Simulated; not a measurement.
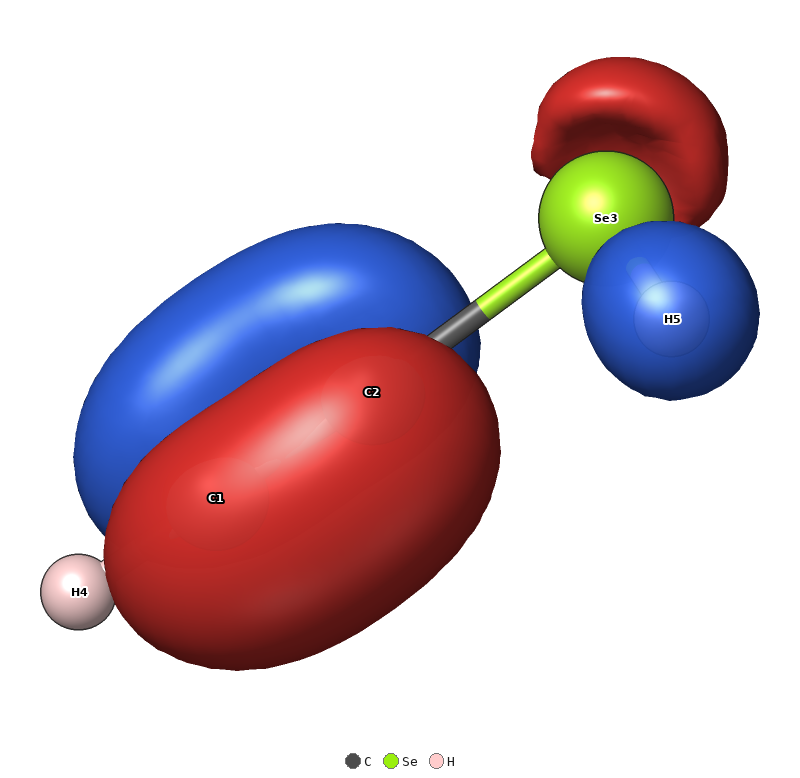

C₂H₂Se (SMILES C#C[SeH]). The HOMO−1 at ±0.15 Å⁻³ᐟ² (blue and red are the two phases), seen at an oblique angle.

Geometry: B3LYP-D4/def2-TZVP.

All numbers below come from an electronic-structure code, isolated molecule in a Gaussian basis; Kohn-Sham density functional theory, functional PBE0.

```xyz
5

C    -1.6675    0.2233   -1.1681
C    -1.2752    1.2050   -0.5940
Se   -0.8099    2.7659    0.2512
H    -2.0023   -0.6499   -1.6727
H     0.5380    2.3065    0.6365
```

### Describe this orbital and give its energy.

By Hirshfeld shares it lies mainly on C1 (about 40 %), C2 (about 40 %) and Se3 (about 15 %); it is symmetric in the molecular plane (an in-plane orbital: σ, lone-pair or in-plane π type). Its energy is −8.33 eV.

Timing: the run behind this (5 atoms in its input) took 3 s (wall time) on 2 threads of Arm Neoverse V1. The host was shared, and the program was a development build.
